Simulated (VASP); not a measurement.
Pd: potential calculation

The run: potential calculation of Pd (Fm-3m, 1 atom in the cell). Method and program: Kohn-Sham DFT of a periodic cell, PBEsol with D3(BJ), VASP PAW PBE potentials, recommended, no spin polarisation (VASP 6.6.1).

The structure was built on a prototype by a generator; it need not be a known phase. It belongs to a series of runs on one base structure; here: ladder = pbesol-d3bj.

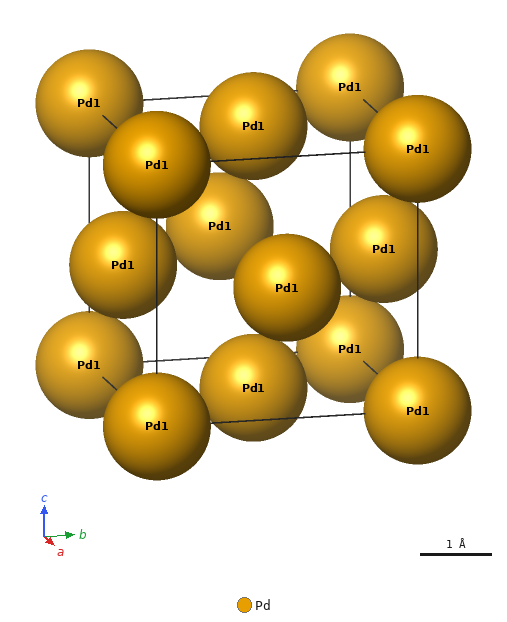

Fig. 1: The structure (spheres-only view of the cell 4 times as large as that of the calculation, set on its symmetry axes, seen slightly off an axis; atoms are numbered from 1 in the order of the input).

INCAR:
```
PREC = Accurate ; ENCUT = 520
EDIFF = 1E-6 ; ISMEAR = 1
SIGMA = 0.1 ; LREAL = F
LASPH = T ; NELM = 100
ALGO = Normal ; ISIF = 2
LWAVE = F ; LCHARG = T
GGA = PS ; IVDW = 12
LVHAR = T
```

KPOINTS:
```
Automatic mesh
0
Gamma
  18 18 18
```

POSCAR:
```
Pd                                      
1.0
    0.0000000000      1.9145739284      1.9145739284
    1.9145739284      0.0000000000      1.9145739284
    1.9145739284      1.9145739284      0.0000000000
  Pd            
     1
Direct
     1.0000000000000000    0.0000000000000000    0.0000000000000000
```

Machine: 1 thread of Intel Xeon (Sapphire Rapids), 64 GiB of memory available, shared host.

Launched with:
```bash
cat potpaw_PBE.64/Pd/POTCAR > POTCAR
mpirun -np 1 vasp_std > vasp.out
```

OSZICAR:
```
N       E                     dE             d eps       ncg     rms          rms(c)
DAV:   1     0.390797634004E+02    0.39080E+02   -0.54101E+03  3550   0.106E+03
DAV:   2    -0.596782876282E+01   -0.45048E+02   -0.43800E+02  3775   0.198E+02
DAV:   3    -0.634398925410E+01   -0.37616E+00   -0.37466E+00  4058   0.212E+01
DAV:   4    -0.634579987212E+01   -0.18106E-02   -0.18105E-02  4071   0.135E+00
DAV:   5    -0.634581959700E+01   -0.19725E-04   -0.19725E-04  4114   0.123E-01    0.956E+00
DAV:   6    -0.597521129868E+01    0.37061E+00   -0.15927E+00  3602   0.120E+01    0.431E+00
DAV:   7    -0.595782565362E+01    0.17386E-01   -0.23046E-02  4164   0.134E+00    0.216E+00
DAV:   8    -0.595253341139E+01    0.52922E-02   -0.15790E-03  3873   0.393E-01    0.122E-01
DAV:   9    -0.595252353988E+01    0.98715E-05   -0.11416E-05  4685   0.378E-02    0.112E-02
DAV:  10    -0.595252845973E+01   -0.49199E-05   -0.14852E-06  3970   0.109E-02    0.420E-03
DAV:  11    -0.595252827516E+01    0.18458E-06   -0.21040E-08  1930   0.124E-03
   1 F= -.66063571E+01 E0= -.66060221E+01  d E =-.100501E-02
```

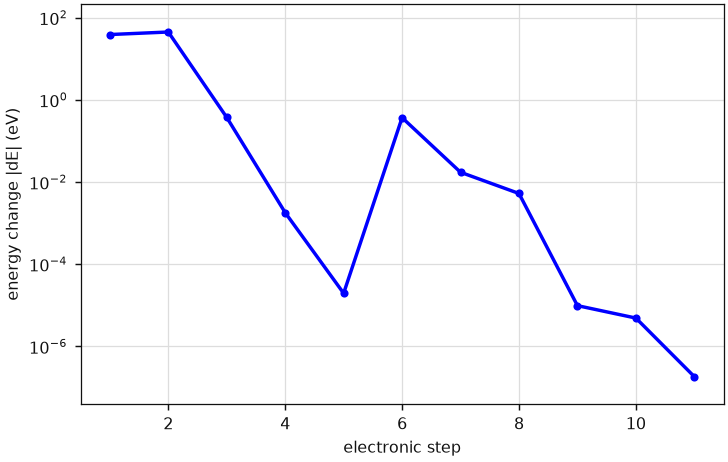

Fig. 2: Convergence of the self-consistent field: energy change |dE| against the electronic step. It takes 11 electronic steps. The density is held fixed in the first few steps, and dE rises again when its update begins.

Parts of OUTCAR:
```
PREC = Accurate
   ENCUT = 520
   EDIFF = 1E-6
   ISMEAR = 1
   LREAL = F
   LASPH = T
   NELM = 100
   ISIF = 2
   GGA = PS
   IVDW = 12
 IVDW          = 12
 VDW_S6        =  1.00000000  s6, scaling of the dipole-dipole dispersion
 VDW_S8        =  2.94910002  s8, scaling of the dipole-quadrupole dispersion
 VDW_A1        =  0.44659999  a1, scaling of the critical radii
 VDW_A2        =  6.17420006  a2, offset of the critical radii
 VDW_RADIUS    = 50.20216178  two-body interaction cutoff (in Angstroms)
 VDW_CNRADIUS  = 21.16708996  CN, coordination number cutoff (in Angstroms)

 ion  position               nearest neighbor table
   1  0.000  0.000  0.000-

  LATTYP: Found a face centered cubic cell.
 ALAT       =     3.8291478568

  Lattice vectors:

 A1 = (   0.0000000000,   1.9145739284,   1.9145739284)
 A2 = (   1.9145739284,   0.0000000000,   1.9145739284)
 A3 = (   1.9145739284,   1.9145739284,   0.0000000000)

Analysis of symmetry for initial positions (statically):
=====================================================================
 Subroutine PRICEL returns:
 Original cell was already a primitive cell.

 Routine SETGRP: Setting up the symmetry group for a
 face centered cubic supercell.

 Subroutine GETGRP returns: Found 48 space group operations
 (whereof 48 operations were pure point group operations)
 out of a pool of 48 trial point group operations.

The static configuration has the point symmetry O_h .

Analysis of symmetry for dynamics (positions and initial velocities):
=====================================================================
 Subroutine PRICEL returns:
 Original cell was already a primitive cell.

 Routine SETGRP: Setting up the symmetry group for a
 face centered cubic supercell.

 Subroutine GETGRP returns: Found 48 space group operations
 (whereof 48 operations were pure point group operations)
 out of a pool of 48 trial point group operations.

The dynamic configuration has the point symmetry O_h .

 Subroutine INISYM returns: Found 48 space group operations
 (whereof 48 operations are pure point group operations),
 and found     1 'primitive' translations

----------------------------------------------------------------------------------------

                                     Primitive cell

  volume of cell :      14.0361

  direct lattice vectors                    reciprocal lattice vectors
     0.000000000  1.914573928  1.914573928    -0.261154710  0.261154710  0.261154710
     1.914573928  0.000000000  1.914573928     0.261154710 -0.261154710  0.261154710
     1.914573928  1.914573928  0.000000000     0.261154710  0.261154710 -0.261154710

  length of vectors
     2.707616416  2.707616416  2.707616416     0.452333227  0.452333227  0.452333227

  position of ions in fractional coordinates (direct lattice)
     0.000000000  0.000000000  0.000000000

  ion indices of the primitive-cell ions
   primitive index   ion index
                 1           1

----------------------------------------------------------------------------------------

 KPOINTS: Automatic mesh

Automatic generation of k-mesh.
 Grid dimensions read from file:
 generate k-points for:   18   18   18

 Generating k-lattice:

  Cartesian coordinates                     Fractional coordinates (reciprocal lattice)
    -0.014508595  0.014508595  0.014508595     0.055555556  0.000000000  0.000000000
     0.014508595 -0.014508595  0.014508595     0.000000000  0.055555556  0.000000000
     0.014508595  0.014508595 -0.014508595     0.000000000  0.000000000  0.055555556

  Length of vectors
     0.025129624  0.025129624  0.025129624

  Shift w.r.t. Gamma in fractional coordinates (k-lattice)
     0.000000000  0.000000000  0.000000000

 Subroutine IBZKPT returns following result:
 ===========================================

 Found    195 irreducible k-points:

 Following reciprocal coordinates:
            Coordinates               Weight
  0.000000  0.000000  0.000000      1.000000
  0.055556  0.000000  0.000000      8.000000
  0.111111  0.000000  0.000000      8.000000
  0.166667  0.000000  0.000000      8.000000
  0.222222  0.000000  0.000000      8.000000
  0.277778  0.000000  0.000000      8.000000
  0.333333  0.000000  0.000000      8.000000
  0.388889  0.000000  0.000000      8.000000
  0.444444  0.000000  0.000000      8.000000
  0.500000  0.000000  0.000000      4.000000
  0.055556  0.055556  0.000000      6.000000
  0.111111  0.055556  0.000000     24.000000
  0.166667  0.055556  0.000000     24.000000
  0.222222  0.055556  0.000000     24.000000
  0.277778  0.055556  0.000000     24.000000
  0.333333  0.055556  0.000000     24.000000
  0.388889  0.055556  0.000000     24.000000
  0.444444  0.055556  0.000000     24.000000
  0.500000  0.055556  0.000000     24.000000
 -0.444444  0.055556  0.000000     24.000000
 -0.388889  0.055556  0.000000     24.000000
 -0.333333  0.055556  0.000000     24.000000
 -0.277778  0.055556  0.000000     24.000000
 -0.222222  0.055556  0.000000     24.000000
 [... further k-points ...]
   k-points           NKPTS =    195   k-points in BZ     NKDIM =    195   number of bands    NBANDS=      9
   number of dos      NEDOS =    301   number of ions     NIONS =      1
   total plane-waves  NPLWV =   8000
   dimension x,y,z NGX =    20 NGY =   20 NGZ =   20
   dimension x,y,z NGXF=    40 NGYF=   40 NGZF=   40
   ions per type =               1
   NGX,Y,Z   is equivalent  to a cutoff of  12.28, 12.28, 12.28 a.u.
   NGXF,Y,Z  is equivalent  to a cutoff of  24.56, 24.56, 24.56 a.u.
 SYSTEM =  unknown system
   PREC   = accura    normal or accurate (medium, high low for compatibility)
   ISTART =      0    job   : 0-new  1-cont  2-samecut
   ICHARG =      2    charge: 1-file 2-atom 10-const
   ISPIN  =      1    spin polarized calculation?
   LNONCOLLINEAR =      F non collinear calculations
   LSORBIT =      F    spin-orbit coupling
   LASPH  =      T    aspherical Exc in radial PAW
   ENCUT  =  520.0 eV  38.22 Ry    6.18 a.u.   5.03  5.03  5.03*2*pi/ulx,y,z
   NELM   =    100;   NELMIN=  2; NELMDL= -5     # of ELM steps
   EDIFF  = 0.1E-05   stopping-criterion for ELM
   LREAL  =      F    real-space projection
   EDIFFG = 0.1E-04   stopping-criterion for IOM
   NSW    =      0    number of steps for IOM
   IBRION =     -1    ionic relax: 0-MD 1-quasi-New 2-CG
   NFREE  =      0    steps in history (QN), initial steepest desc. (CG)
   ISIF   =      2    stress and relaxation
   ISYM   =      2    0-nonsym 1-usesym 2-fastsym
   POTIM  = 0.5000    time-step for ionic-motion
   TEBEG  =    0.0;   TEEND  =   0.0 temperature during run
   PSTRESS=    0.0 pullay stress
   NELECT =      10.0000    total number of electrons
   NUPDOWN=      -1.0000    fix difference up-down
   EMIN   =  10.00;   EMAX   =-10.00  energy-range for DOS
   EFERMI =   0.00;   METHOD = LEGACY
   ISMEAR =     1;   SIGMA  =   0.10  broadening in eV -4-tet -1-fermi 0-gaus
   EFERMI_NEDOS =   21; number of points for ismear=-14 and -15
   IALGO  =     38    algorithm
   IMIX   =      4    mixing-type and parameters
     AMIX     =   0.40;   BMIX     =  1.00
     AMIX_MAG =   1.60;   BMIX_MAG =  1.00
  volume/ion in A,a.u.               =      14.04        94.72
  Fermi-wavevector in a.u.,A,eV,Ry     =   1.462153  2.763068 29.087761  2.137890
  Thomas-Fermi vector in A             =   2.578400
   LORBIT       =      0    0 simple, 1 ext, 2 COOP (PROOUT), +10 PAW based schemes
   GGA     = PS    functional components
   LHFCALC =     F    Hartree Fock is set to
   AEXX    =    0.0000 exact exchange contribution
   IVDW    =    12    specifies the selected vdW correction
   LEPSILON=     F    determine dielectric tensor
   LRPA    =     F    only Hartree local field effects (RPA)
 non-spin polarized calculation
 Methfessel and Paxton  Order N= 1 SIGMA  =   0.10
  energy-cutoff  :      520.00
  volume of cell :       14.04
 maximum number of plane-waves:       388
   NGX =  9   NGY =  9   NGZ =  9

 number of electron      10.0000005 magnetization

 Free energy of the ion-electron system (eV)
  ---------------------------------------------------
  ext. energy  EPLUGINS =         0.00000000
  ---------------------------------------------------
  free energy    TOTEN  =        -5.95252828 eV

  energy without entropy =       -5.95152326  energy(sigma->0) =       -5.95219327

 E-fermi :  10.4847     XC(G=0): -13.6909     alpha+bet :-17.5438

 val. band max:       10.4835744432   @ k =   0.5000   0.4444   0.0000
 cond. band min:      10.4899709420   @ k =  -0.4444   0.3889   0.1111
 fundamental gap:      0.0063964988
 Fermi energy:        10.4846928264

 k-point     1 :       0.0000    0.0000    0.0000
  band No.  band energies     occupation
      1       2.8494      2.00000
      2       7.3935      2.00000
      3       7.3935      2.00000
      4       7.3935      2.00000
      5       9.1649      2.00000
      6       9.1649      2.00000
      7      27.6202      0.00000
      8      32.6784      0.00000
      9      32.6784      0.00000

 k-point     2 :       0.0556    0.0000    0.0000
  band No.  band energies     occupation
      1       2.9671      2.00000
      2       7.3487      2.00000
      3       7.4360      2.00000
      4       7.4360      2.00000
      5       9.1434      2.00000
      6       9.1434      2.00000
      7      27.7589      0.00000
      8      31.9152      0.00000
      9      32.8243      0.00000

 k-point     3 :       0.1111    0.0000    0.0000
  band No.  band energies     occupation
      1       3.3064      2.00000
      2       7.2370      2.00000
      3       7.5470      2.00000
      4       7.5470      2.00000
      5       9.0980      2.00000
      6       9.0980      2.00000
      7      28.0937      0.00000
      8      30.3596      0.00000
      9      33.2418      0.00000

 k-point     4 :       0.1667    0.0000    0.0000
  band No.  band energies     occupation
      1       3.8166      2.00000
      2       7.1311      2.00000
      3       7.6718      2.00000
      4       7.6718      2.00000
      5       9.0890      2.00000
      6       9.0890      2.00000
      7      28.0067      0.00000
      8      29.0379      0.00000
      9      33.8622      0.00000

 k-point     5 :       0.2222    0.0000    0.0000
  band No.  band energies     occupation
      1       4.3712      2.00000
      2       7.1809      2.00000
      3       7.7263      2.00000
      4       7.7263      2.00000
      5       9.2026      2.00000
      6       9.2026      2.00000
      7      26.3430      0.00000
      8      28.9141      0.00000
      9      34.5145      0.00000

 [... the levels of 18 k-points are left out ...]

 k-point    24 :      -0.2222    0.0556    0.0000
  band No.  band energies     occupation
      1       4.6259      2.00000
      2       7.1374      2.00000
      3       7.7446      2.00000
      4       7.7837      2.00000
      5       9.0231      2.00000
      6       9.5972      2.00000
      7      25.7596      0.00000
      8      28.8372      0.00000
      9      33.2144      0.00000

 [... further k-points ...]

------------------------ aborting loop because EDIFF is reached ----------------------------------------

 Edisp (eV)   -0.65383

 E8    (eV) :    -0.4365

  FORCE on cell =-STRESS in cart. coord.  units (eV):
  Direction    XX          YY          ZZ          XY          YZ          ZX
  --------------------------------------------------------------------------------------
  -------------------------------------------------------------------------------------
  Total       0.00043     0.00043     0.00043     0.00000     0.00000     0.00000
  in kB       0.04877     0.04877     0.04877     0.00000     0.00000     0.00000
  external pressure =        0.05 kB  Pullay stress =        0.00 kB

 VOLUME and BASIS-vectors are now :
 -----------------------------------------------------------------------------
  energy-cutoff  :      520.00
  volume of cell :       14.04
      direct lattice vectors                 reciprocal lattice vectors
     0.000000000  1.914573928  1.914573928    -0.261154710  0.261154710  0.261154710
     1.914573928  0.000000000  1.914573928     0.261154710 -0.261154710  0.261154710
     1.914573928  1.914573928  0.000000000     0.261154710  0.261154710 -0.261154710

 POSITION                                       TOTAL-FORCE (eV/Angst)
 -----------------------------------------------------------------------------------
      0.00000      0.00000      0.00000         0.000000     -0.000000     -0.000000
 -----------------------------------------------------------------------------------
    total drift:                                0.000000     -0.000000     -0.000000

  FREE ENERGIE OF THE ION-ELECTRON SYSTEM (eV)
  ---------------------------------------------------
  free  energy   TOTEN  =        -6.6063571239 eV

  energy  without entropy=       -6.6053521106  energy(sigma->0) =       -6.60602212
```

CONTCAR:
```
Pd
   1.00000000000000
     0.0000000000000000    1.9145739284000001    1.9145739284000001
     1.9145739284000001    0.0000000000000000    1.9145739284000001
     1.9145739284000001    1.9145739284000001    0.0000000000000000
  Pd
     1
Direct
     0.0000000000000000    0.0000000000000000    0.0000000000000000

  0.00000000E+00  0.00000000E+00  0.00000000E+00
```

Summary:

| quantity | value |
| --- | --- |
| outcome | converged |
| space group (tolerance 0.01 Å) | Fm-3m (225) |
| electrons treated | 10 |
| free energy | −6.6064 eV |
| dispersion energy | −0.6538 eV |
| Fermi energy of the self-consistent step | 10.485 eV |
| gap on the k-point mesh | none (metallic) |
| pressure | 0.00 GPa |
| largest force (length of the vector) | under 0.001 eV/Å |
| wall time | 15 s |
| peak memory | 0.15 GiB |
